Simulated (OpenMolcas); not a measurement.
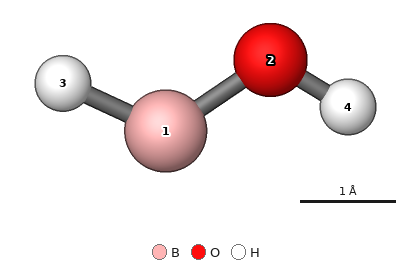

Figure 1. The structure (ball-and-stick view, seen on its broad side; atoms are numbered from 1 in the order of the input).

Run report: BH2O, excited-state calculation (part 1 of 3)

- system: BH2O, multiplicity 2, SMILES [BH]O
- method: CASPT2/aug-cc-pVDZ (OpenMolcas 26.06)

Some settings of this run were made unusual or wrong on purpose. The geometry comes from this level: PBE0-D4/def2-TZVP.

## Input
```
>>> EXPORT MOLCAS_PRINT=2

&GATEWAY
  Coord
  mol.xyz
  Basis
  aug-cc-pVDZ
  Group
  NoSym
  RICD

&SEWARD

&RASSCF
  FileOrb
  $CurrDir/step2.RasOrb
  Spin
  2
  Nactel
  11 0 0
  Inactive
  2
  Ras2
  10
  CIRoot
  3 3 1
  OrbListing
  Nothing
  OrbAppear
  Compact

&CASPT2
  Multistate
  all
  Shift
  -0.5
```

## File mol.xyz
```
4

B     -0.006100    -0.485500     0.388300
O      0.119700     0.544500    -0.448600
H     -1.064200    -1.032400     0.540300
H      1.006100     0.913200    -0.500300
```

Launch command:
```bash
export MOLCAS_MEM=1860
pymolcas step10.inp > step10.log
```

## What the program printed
```
--- Start Module: gateway ---

                                              &GATEWAY

                       available to each process: 1.9 GB of memory, 1 thread

++    Symmetry information:
      ---------------------

                    Character Table for C1

                             E
                    a        1  x, y, xy, Rz, z, xz, Ry, yz, Rx, I
--

++    Basis set information:
      ----------------------

      Basis set label: B.AUG-CC-PVDZ.........

      Electronic valence basis set:
      ------------------
      Associated Effective Charge   5.000000 au
      Associated Actual Charge      5.000000 au
      Nuclear Model: Point charge

      Shell  nPrim  nBasis  Cartesian Spherical Contaminant
         s      10       4        X
         p       5       3        X
         d       2       2                 X

      Basis set label: O.AUG-CC-PVDZ.........

      Electronic valence basis set:
      ------------------
      Associated Effective Charge   8.000000 au
      Associated Actual Charge      8.000000 au
      Nuclear Model: Point charge

      Shell  nPrim  nBasis  Cartesian Spherical Contaminant
         s      10       4        X
         p       5       3        X
         d       2       2                 X

      Basis set label: H.AUG-CC-PVDZ.........

      Electronic valence basis set:
      ------------------
      Associated Effective Charge   1.000000 au
      Associated Actual Charge      1.000000 au
      Nuclear Model: Point charge

      Shell  nPrim  nBasis  Cartesian Spherical Contaminant
         s       5       3        X
         p       2       2        X
--

++    Molecular structure info:
      -------------------------

                    ************************************************
                    **** Cartesian Coordinates / bohr, angstrom ****
                    ************************************************

     Center  Label                x              y              z                     x              y              z
        1      B1              -0.011527      -0.917462       0.733781             -0.006100      -0.485500       0.388300
        2      O2               0.226200       1.028956      -0.847731              0.119700       0.544500      -0.448600
        3      H3              -2.011047      -1.950953       1.021019             -1.064200      -1.032400       0.540300
        4      H4               1.901253       1.725698      -0.945430              1.006100       0.913200      -0.500300

                    ***************************************
                    *    InterNuclear Distances / bohr    *
                    ***************************************

               1 B1            2 O2            3 H3            4 H4
    1 B1       0.000000
    2 O2       2.519174        0.000000
    3 H3       2.269072        4.168616        0.000000
    4 H4       3.669438        1.816810        5.717585        0.000000

                    *******************************************
                    *    InterNuclear Distances / angstrom    *
                    *******************************************

               1 B1            2 O2            3 H3            4 H4
    1 B1       0.000000
    2 O2       1.333089        0.000000
    3 H3       1.200741        2.205937        0.000000
    4 H4       1.941783        0.961414        3.025616        0.000000

                    **************************************
                    *    Valence Bond Angles / degree    *
                    **************************************
                          Atom centers                 Phi
                      2 O2       1 B1       3 H3       120.97
                      1 B1       2 O2       4 H4       114.65

           ***************************************************************
           *              Valence Dihedral Angles / degree               *
           ***************************************************************
                    Atom centers                       Phi1     Phi2     Theta
           3 H3       1 B1       2 O2       4 H4        120.97   114.65  -179.99
--

            Nuclear Potential Energy             25.94169642 au

--- Stop Module: gateway /rc=_RC_ALL_IS_WELL_ ---

--- Start Module: seward ---

                                              &SEWARD

                       available to each process: 1.9 GB of memory, 1 thread

               SEWARD will generate:
                  Multipole Moment integrals up to order  2
                  Kinetic Energy integrals
                  Nuclear Attraction integrals (point charge)
                  One-Electron Hamiltonian integrals
                  Velocity integrals
                  Orbital angular momentum around (  0.1165   0.2112  -0.1862 )
                  Velocity quadrupole around (  0.1165   0.2112  -0.1862 )
                  RI decomposed two-electron repulsion integrals stored Cholesky style
                   - acCD auxiliary basis
                   - CD Threshold:   1.00E-04

                   Integrals are discarded if absolute value <: 1.00E-14
                   Integral cutoff threshold is set to       <: 1.00E-16

            Nuclear Potential Energy             25.94169642 au

      Basis set specifications :
      Symmetry species         a
      Basis functions           64

--- Stop Module: seward /rc=_RC_ALL_IS_WELL_ ---

--- Start Module: rasscf ---

                                              &RASSCF

                       available to each process: 1.9 GB of memory, 1 thread

      Header of the ONEINT file:
      --------------------------

      OrdInt status: non-squared

      Cartesian coordinates in angstrom:
      -----------------------------------------------------
      No.  Label        X            Y            Z
      -----------------------------------------------------
       1   B1        -0.00610000  -0.48550000   0.38830000
       2   O2         0.11970000   0.54450000  -0.44860000
       3   H3        -1.06420000  -1.03240000   0.54030000
       4   H4         1.00610000   0.91320000  -0.50030000
      -----------------------------------------------------
      Nuclear repulsion energy =   25.94169642

++    Wave function specifications:
      -----------------------------

      Number of closed shell electrons           4
      Number of electrons in active shells      11
      Max number of holes in RAS1 space          0
      Max nr of electrons in RAS3 space          0
      Number of inactive orbitals                2
      Number of active orbitals                 10
      Number of secondary orbitals              52
      Spin quantum number                      0.5
      State symmetry                             1
--

++    Orbital specifications:
      -----------------------

      Symmetry species                           1
                                                 a
      Frozen orbitals                            0
      Inactive orbitals                          2
      Active orbitals                           10
      RAS1 orbitals                              0
      RAS2 orbitals                             10
      RAS3 orbitals                              0
      Secondary orbitals                        52
      Deleted orbitals                           0
      Number of basis functions                 64
--

++    CI expansion specifications:
      ----------------------------

      Number of CSFs                         27720
      Number of determinants                 52920
      Number of root(s) required                 3
      Root chosen for geometry opt.              3
      CI roots used                              1     2     3
      weights                                0.333 0.333 0.333
      highest root included in the CI            3
      max. size of the explicit Hamiltonian    200
--

++    Optimization specifications:
      ----------------------------

      RASSCF algorithm: LK RI/DF
      Maximum number of macro iterations       200
      Maximum number of SX iterations          100
      Threshold for RASSCF energy            1.000E-08
      Threshold for max MO rotation          1.000E-01
      Threshold for max BLB element          1.000E-04
      Level shift parameter                  5.000E-01
      Make Quasi-Newton update
--

      The MO-coefficients are taken from the file:
      step2.RasOrb
      Title: RASSCF average (pseudo-natural) orbitals

      Total molecular charge    0.00

      ************************************************************************************************************************
      *                                            Wave function control section                                             *
      ************************************************************************************************************************

                                         RASSCF iterations: Energy and convergence statistics
                                         ----------------------------------------------------

          iter iter root      energy       change     param      element    value   shift minimum  type update hh:mm:ss
 Nr of preliminary CI iterations:   6
        1   1    5    0  -100.68116228    0.00E+00  -3.45E-04    7  49 1 -1.16E-04*  0.42   0.00    SX    NO    0:00:02
        2   1    5    0  -100.68116244   -1.56E-07*  7.20E-05    4  45 1 -2.67E-05   0.42   0.00    SX    NO    0:00:00
        3   2    5    0  -100.68116930   -6.86E-06* -9.98E-05    1   9 1 -4.25E-05   0.42   0.00    SX    NO    0:00:00
        4   6    5    0  -100.68117204   -2.74E-06* -2.41E-04    4  45 1  6.84E-05   0.42   0.00    SX    NO    0:00:01
        5   3    5    0  -100.68117209   -5.51E-08*  8.42E-05    7  49 1  2.35E-05   0.42   1.55    QN   YES    0:00:01
        6   3    4    0  -100.68117211   -1.29E-08*  2.91E-05    2  59 1  9.62E-06   0.42   1.12    QN   YES    0:00:01
        7   1    4    0  -100.68117211   -1.11E-09  -1.87E-05    4  45 1 -3.92E-06   0.42   1.41    QN   YES    0:00:00
      Convergence after  7 iterations
        8   1    4    0  -100.68117211   -4.15E-10  -1.87E-05    2  59 1 -2.02E-06   0.42   1.41    QN   YES    0:00:00

      ************************************************************************************************************************
                                                      Wave function printout:
                       occupation of active orbitals, and spin coupling of open shells (u,d: Spin up or down)
      ************************************************************************************************************************

      Note: transformation to natural orbitals
      has been made, which may change the order of the CSFs.

      printout of CI-coefficients larger than  0.05 for root  1
      energy=    -100.771649
      conf/sym  1111111111     Coeff  Weight
             1  22222u0000   0.97312 0.94696
            56  22u2220000   0.09853 0.00971
           137  22220u0200   0.06175 0.00381
           647  20222u0002   0.05482 0.00301

      printout of CI-coefficients larger than  0.05 for root  2
      energy=    -100.657260
      conf/sym  1111111111     Coeff  Weight
             3  2222200u00   0.97388 0.94844
            37  222u2u0d00   0.05578 0.00311
            62  22u22u0d00   0.06911 0.00478
           493  2202220u00  -0.06448 0.00416
           649  2022200u02   0.05514 0.00304

      printout of CI-coefficients larger than  0.05 for root  3
      energy=    -100.614607
      conf/sym  1111111111     Coeff  Weight
             2  222220u000  -0.96010 0.92178
            13  2222u0ud00   0.06536 0.00427
            57  22u22du000   0.08214 0.00675
           138  222200u200  -0.08052 0.00648
           216  22u2duud00   0.06087 0.00371
           491  220222u000   0.07584 0.00575
           648  202220u002  -0.05417 0.00293
           785  22u2udud00  -0.05140 0.00264

      Natural orbitals and occupation numbers for root  1
      sym 1:   1.997871   1.977628   1.979182   1.993926   1.977036   1.000534   0.002293   0.029179   0.019935   0.022415

      Natural orbitals and occupation numbers for root  2
      sym 1:   1.996579   1.978302   1.962769   1.985938   1.989181   0.045046   0.001471   1.005743   0.013130   0.021841

      Natural orbitals and occupation numbers for root  3
      sym 1:   1.995991   1.977885   1.952816   1.987725   1.960625   0.051767   0.996668   0.042759   0.010451   0.023313

      ************************************************************************************************************************
      *                                                    Final results                                                     *
      ************************************************************************************************************************

++    Final optimization conditions:
      ------------------------------

      Average CI energy                            -100.68117211
      RASSCF energy for state  3                   -100.61460699
      Super-CI energy                                -0.00000000
      RASSCF energy change                            0.00000000
      Max change in MO coefficients               6.985E-05
      Max non-diagonal density matrix element    -1.865E-05
      Maximum BLB matrix element                 -2.019E-06
      (orbital pair   2,  59 in symmetry   1)
      Norm of electronic gradient            1.335E-01
--

      Final state energy(ies):
      ------------------------

::    RASSCF root number  1 Total energy:   -100.77164903
::    RASSCF root number  2 Total energy:   -100.65726031
::    RASSCF root number  3 Total energy:   -100.61460699
      Von Neumann Entropy (Root   1) =  0.79232

      Mulliken population analysis for root number:  1
      -----------------------------------------------

++    Molecular charges:
      ------------------

      Mulliken charges per centre
      ---------------------------

                B1      O2      H3      H4
      Total    5.2685  8.2931  0.7053  0.7331

      N-E     -0.2685 -0.2931  0.2947  0.2669

      Total electronic charge=   15.000000

      Total            charge=   -0.000000
--

      Expectation values of various properties for root number:  1
      -----------------------------------------------------------
```

The OpenMolcas run behind this (4 atoms in its input) needed 62 s of wall time on one thread of Intel Xeon Platinum 8259CL (Skylake/Cascade Lake). The host was shared with other jobs.
